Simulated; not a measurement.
Run report: BPH5O2F, geometry relaxation (part 2 of 2)

Continued. System: BPH5O2F. Method: RKS PBE0/def2-SVP. The input holds or restrains some coordinates. It belongs to a series of runs on one base structure; here: pulled along the bonds that form and break, towards end A.

Geometry of the input (Å):
```
B  0.0000  0.0000  0.0000
F  0.0000  0.0000  1.6700
O  1.2211  0.0000  -0.7050
H  1.5209  -0.9519  -0.8599
O  -1.2211  0.0000  -0.7050
H  -1.7308  -0.8467  -0.4965
P  0.0991  2.0949  0.6969
H  0.6595  2.1347  2.0010
H  0.9104  2.8515  -0.1895
H  0.0504  1.0661  1.6663
```

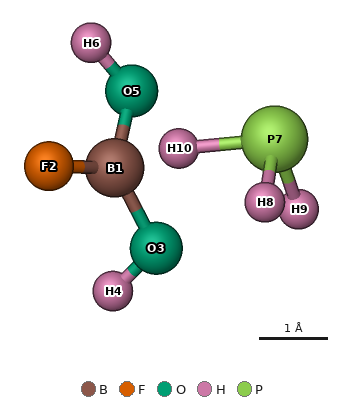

The geometry at step 8 of the log (ball-and-stick view, seen at a tilt; atoms are numbered from 1 in the order of the input).

Trajectory as extended XYZ (Å, eV, eV/Å), 15 frames, from step=1 to step=15
```
10
Properties=species:S:1:pos:R:3:forces:R:3 step=1 energy=-16835.15503
B     0.0000    0.0000    0.0000    0.7257   5.4348  -1.7927
F     0.0000    0.0000    1.6700   -0.7050  -4.8400   0.9756
O     1.2211    0.0000   -0.7050   -0.2188  -3.8316   1.3138
H     1.5209   -0.9519   -0.8599   -0.3726   1.6309  -0.1627
O    -1.2211    0.0000   -0.7050    0.0726  -3.4692   2.1211
H    -1.7308   -0.8467   -0.4965    0.6234   1.6943  -0.5658
P     0.0991    2.0949    0.6969   -2.3597   6.0386  -4.9631
H     0.6595    2.1347    2.0010    1.1119   0.3405   0.2599
H     0.9104    2.8515   -0.1895    0.6464  -0.1970   0.7215
H     0.0504    1.0661    1.6663    0.4761  -2.8013   2.0926
10
Properties=species:S:1:pos:R:3:forces:R:3 step=2 energy=-16836.17643
B    -0.0003   -0.1057    0.0040    0.0123   3.7227   0.1274
F    -0.0131   -0.1600    1.6029   -0.2608  -3.0114  -1.7726
O     1.2166   -0.0305   -0.6894   -0.9641  -2.1814   1.4329
H     1.5238   -0.9492   -0.8662    0.0159   0.7810  -0.1163
O    -1.2163   -0.0271   -0.6875    1.0454  -2.3622   1.5286
H    -1.7343   -0.8423   -0.5007   -0.0273   0.8851  -0.1371
P     0.0718    2.2851    0.7292   -3.7494   3.3132  -0.8279
H     0.6753    2.1436    2.0077    1.2011   1.0995   0.7945
H     0.9265    2.8630   -0.1909    1.7896  -0.5552   0.0514
H     0.0595    1.1718    1.6692    0.9373  -1.6912  -1.0810
10
Properties=species:S:1:pos:R:3:forces:R:3 step=3 energy=-16837.28564
B    -0.0043   -0.2062    0.0255   -0.1499   2.4584   0.7510
F    -0.0215   -0.3277    1.5039    0.0091  -1.9839  -2.9211
O     1.2016   -0.0454   -0.6718   -1.0921  -1.4399   1.3578
H     1.5258   -0.9426   -0.8661    0.2582   0.4150  -0.1180
O    -1.2014   -0.0466   -0.6733    1.2698  -1.7536   1.0681
H    -1.7381   -0.8357   -0.4999   -0.4648   0.4532   0.0776
P     0.0300    2.4349    0.7717   -3.3990   2.7992   0.6739
H     0.6872    2.1612    2.0192    1.4158   1.7983   0.9090
H     0.9483    2.8492   -0.1911    1.6682  -1.1717   0.0327
H     0.0819    1.3074    1.6600    0.4847  -1.5752  -1.8311
10
Properties=species:S:1:pos:R:3:forces:R:3 step=4 energy=-16838.33854
B    -0.0072   -0.2854    0.0444   -0.0491   2.2612  -1.0657
F    -0.0288   -0.4827    1.3861    0.0710  -1.2994  -0.7205
O     1.1859   -0.0614   -0.6504   -0.7675  -1.0862   1.0815
H     1.5318   -0.9384   -0.8662    0.3910   0.2155  -0.1489
O    -1.1814   -0.0721   -0.6632    0.9317  -1.4030   0.6191
H    -1.7498   -0.8308   -0.4935   -0.6643   0.2732   0.1623
P    -0.0240    2.5795    0.8260   -1.6349   2.2260   0.5933
H     0.7154    2.2088    2.0368    1.3358   2.0750   0.5720
H     0.9722    2.8129   -0.1861    0.5809  -1.2839   0.6283
H     0.0955    1.4183    1.6445   -0.1945  -1.9784  -1.7214
10
Properties=species:S:1:pos:R:3:forces:R:3 step=5 energy=-16839.70044
B    -0.0061   -0.2422    0.0225   -0.0417   0.1221  -1.3807
F    -0.0386   -0.6471    1.2983   -0.0228  -0.4686   0.0413
O     1.2003   -0.0802   -0.6389   -0.5203  -0.0295   0.6646
H     1.5441   -0.9516   -0.8617    0.2336   0.0836  -0.0330
O    -1.1707   -0.1270   -0.7044    0.5169  -0.7390   0.4697
H    -1.7848   -0.8288   -0.4437   -0.2009   0.5534   0.1895
P    -0.0854    2.7307    0.9152    0.7827  -0.2212   0.8997
H     0.7903    2.3848    2.0644    0.4902   1.8443  -0.1751
H     0.9735    2.6860   -0.1094   -0.4315  -0.4748   0.8699
H     0.0869    1.4242    1.5360   -0.8062  -0.6704  -1.5459
10
Properties=species:S:1:pos:R:3:forces:R:3 step=6 energy=-16840.45944
B    -0.0077   -0.2596    0.0124    0.0452  -0.4466  -0.8141
F    -0.0487   -0.7453    1.2663   -0.0702  -0.2423  -0.0605
O     1.2024   -0.0703   -0.6119   -0.2321   0.0205   0.3258
H     1.5659   -0.9279   -0.8633    0.1520   0.1890   0.0314
O    -1.1610   -0.1511   -0.7120    0.2985  -0.4099   0.2166
H    -1.8149   -0.7930   -0.4082   -0.1922   0.4436   0.2167
P    -0.0727    2.7319    0.9556    1.0292  -0.5505   1.1655
H     0.8691    2.5593    2.0815   -0.0680   1.2957  -0.5166
H     0.9687    2.6426   -0.0569   -0.3243  -0.2456   0.4990
H     0.0084    1.3619    1.4148   -0.6381  -0.0540  -1.0639
10
Properties=species:S:1:pos:R:3:forces:R:3 step=7 energy=-16840.91406
B    -0.0068   -0.2902   -0.0012    0.1270  -0.6416  -0.5416
F    -0.0613   -0.8324    1.2280   -0.0743  -0.2106   0.0891
O     1.2071   -0.0542   -0.5852   -0.0807   0.0314   0.0727
H     1.6012   -0.8896   -0.8621    0.1448   0.1736   0.0519
O    -1.1489   -0.1759   -0.7229   -0.1846  -0.3614   0.1095
H    -1.8568   -0.7288   -0.3571    0.0991   0.5153   0.0591
P    -0.0428    2.6879    0.9930    0.4994   0.0313   0.9751
H     0.9310    2.7444    2.0860   -0.3469   0.4134  -0.5556
H     0.9632    2.5955   -0.0181   -0.0320  -0.1921   0.1034
H    -0.0764    1.2920    1.3178   -0.1518   0.2407  -0.3637
10
Properties=species:S:1:pos:R:3:forces:R:3 step=8 energy=-16841.08111
B    -0.0199   -0.3250   -0.0565    0.1993  -0.3412  -0.5359
F    -0.0655   -0.8864    1.1610   -0.0387  -0.3670   0.2354
O     1.1906   -0.0061   -0.6079   -0.2461  -0.3644  -0.2499
H     1.7257   -0.8015   -0.7329    0.0718   0.2948   0.1903
O    -1.1732   -0.2065   -0.7574   -0.1149  -0.0991   0.3424
H    -1.9145   -0.5760   -0.2508    0.1988   0.2980  -0.2113
P    -0.0488    2.6283    0.9950    0.3246   0.2167   0.6306
H     0.9452    2.7786    2.0402   -0.2534   0.2282  -0.3308
H     0.9359    2.5059   -0.0303   -0.0365  -0.0970   0.0564
H    -0.0660    1.2372    1.3179   -0.1049   0.2311  -0.1271
10
Properties=species:S:1:pos:R:3:forces:R:3 step=9 energy=-16841.23461
B    -0.0104   -0.3483   -0.1058    0.1450  -0.1140  -0.6158
F    -0.0279   -0.9373    1.0952    0.0335  -0.5212   0.3609
O     1.1839   -0.0406   -0.6910   -0.2746  -0.5763  -0.2690
H     1.8311   -0.7506   -0.5708   -0.0734   0.4132   0.2005
O    -1.1889   -0.1375   -0.7407    0.0222   0.0057   0.2566
H    -1.9331   -0.4152   -0.1851    0.2096   0.1821  -0.2162
P    -0.0804    2.5713    1.0110    0.1844   0.2474   0.3442
H     0.9511    2.8045    1.9898   -0.1578   0.0975  -0.1872
H     0.8526    2.4200   -0.0570   -0.0238   0.0059   0.0447
H    -0.0685    1.1822    1.3325   -0.0651   0.2596   0.0813
10
Properties=species:S:1:pos:R:3:forces:R:3 step=10 energy=-16841.38156
B    -0.0026   -0.3907   -0.1524   -0.0967  -0.0464  -0.5943
F     0.0041   -0.9871    1.0438    0.0531  -0.4800   0.3879
O     1.1672   -0.1241   -0.7849    0.0306  -0.5465   0.0015
H     1.8858   -0.6545   -0.4112   -0.1225   0.3474  -0.0488
O    -1.1810   -0.0981   -0.7473    0.0211   0.1867   0.0631
H    -1.9439   -0.2161   -0.1688    0.1592  -0.0435  -0.0838
P    -0.1151    2.4875    1.0418    0.0823   0.3310   0.1737
H     0.9507    2.8829    1.9227   -0.1408  -0.0412  -0.1183
H     0.7494    2.3321   -0.0810   -0.0071   0.0403   0.0418
H    -0.0051    1.1165    1.4156    0.0210   0.2520   0.1772
10
Properties=species:S:1:pos:R:3:forces:R:3 step=11 energy=-16841.42843
B    -0.0275   -0.4148   -0.1898   -0.1901   0.0558  -0.5625
F    -0.0110   -0.9580    1.0327    0.0131  -0.4672   0.2665
O     1.1335   -0.1934   -0.8517    0.2350  -0.4732   0.3535
H     1.8676   -0.5768   -0.3453   -0.1757   0.2813  -0.2905
O    -1.1966   -0.0905   -0.7833   -0.1012   0.0339   0.0348
H    -1.9863   -0.2529   -0.2534    0.2542   0.0126  -0.0162
P    -0.0963    2.4358    1.0768   -0.1131   0.3471   0.2138
H     0.9343    3.0070    1.8915   -0.0482  -0.0520  -0.0367
H     0.7515    2.2812   -0.0514    0.0819   0.0014  -0.0576
H     0.1403    1.1109    1.5522    0.0442   0.2604   0.0950
10
Properties=species:S:1:pos:R:3:forces:R:3 step=12 energy=-16841.43186
B     0.0065   -0.4037   -0.1959    0.1482  -0.5778  -0.7892
F     0.0232   -0.9432    1.0254   -0.1129  -0.2689   0.5577
O     1.1510   -0.3822   -0.9151   -0.2960   0.4266  -0.2879
H     1.9246   -0.5941   -0.3978    0.2559  -0.1929   0.2009
O    -1.1533   -0.0071   -0.7641    0.2146   0.1034   0.0758
H    -1.8917   -0.1042   -0.1601   -0.2088  -0.0060   0.0544
P    -0.1646    2.4378    1.0809   -0.0511   0.2922   0.0061
H     0.8792    2.9857    1.8871    0.0171   0.0120   0.0095
H     0.6848    2.2424   -0.0485    0.0123   0.0481   0.0217
H     0.0499    1.1172    1.5663    0.0206   0.1634   0.1510
10
Properties=species:S:1:pos:R:3:forces:R:3 step=13 energy=-16841.44430
B    -0.0004   -0.4414   -0.2067    0.3025   0.3215  -0.5429
F     0.0268   -0.9476    1.0298   -0.0806  -0.5397   0.2949
O     1.1547   -0.3293   -0.9109   -0.3416  -0.0681   0.0046
H     1.9149   -0.6046   -0.3941    0.1037  -0.0863   0.0271
O    -1.1534    0.0151   -0.7433    0.1749  -0.1825  -0.0827
H    -1.9013   -0.0899   -0.1525   -0.1539  -0.0089   0.0839
P    -0.1700    2.4084    1.0528    0.0446   0.3587   0.0903
H     0.8449    2.9906    1.8741   -0.0392   0.0545   0.0277
H     0.7221    2.2408   -0.0483   -0.0366  -0.0281   0.0289
H     0.0713    1.1065    1.5774    0.0262   0.1788   0.0683
10
Properties=species:S:1:pos:R:3:forces:R:3 step=14 energy=-16841.45660
B     0.0316   -0.4188   -0.2054   -0.2727  -0.0724  -0.4840
F     0.0477   -0.9136    1.0353    0.0784  -0.4780   0.3807
O     1.1574   -0.3747   -0.9444    0.1515  -0.0189  -0.0847
H     1.9239   -0.7354   -0.4887   -0.0371   0.0260   0.0168
O    -1.1306    0.0182   -0.7408    0.0527  -0.0172  -0.0304
H    -1.8788   -0.0640   -0.1419    0.0333   0.0170   0.0077
P    -0.1978    2.4238    1.0613    0.0126   0.3167   0.0608
H     0.7811    3.0431    1.8978   -0.0120   0.0414   0.0192
H     0.7255    2.2344   -0.0101   -0.0176   0.0142   0.0166
H     0.0495    1.1356    1.6152    0.0110   0.1713   0.0975
10
Properties=species:S:1:pos:R:3:forces:R:3 step=15 energy=-16841.45985
B     0.0247   -0.4326   -0.2122    0.0226  -0.0714  -0.5806
F     0.0616   -0.9181    1.0316    0.0064  -0.4558   0.3778
O     1.1492   -0.4005   -0.9625   -0.0389   0.0013   0.0012
H     1.9133   -0.7469   -0.4934    0.0156  -0.0088   0.0102
O    -1.1347    0.0123   -0.7414    0.0016  -0.0135  -0.0042
H    -1.8739   -0.0347   -0.1280    0.0034   0.0053   0.0026
P    -0.1975    2.4089    1.0500   -0.0377   0.3375   0.0710
H     0.7227    3.0798    1.9141   -0.0031   0.0011   0.0011
H     0.7618    2.2491    0.0074    0.0050   0.0239  -0.0023
H     0.0824    1.1315    1.6128    0.0252   0.1804   0.1233
```

Results in brief

| quantity | value |
| --- | --- |
| outcome | converged under the restraints of the input |
| total energy | −16841.4599 eV |
| mean-field energy | −16841.4599 eV |
| largest force (length of the vector) at the end, held atoms and coordinates included | 0.592 eV/Å |
| hardware | 2 threads of Arm Neoverse V2, 24 GiB of memory available, shared host |
| wall time | 34 s (CPU time 65 s) |
| peak memory | 0.2 GiB |
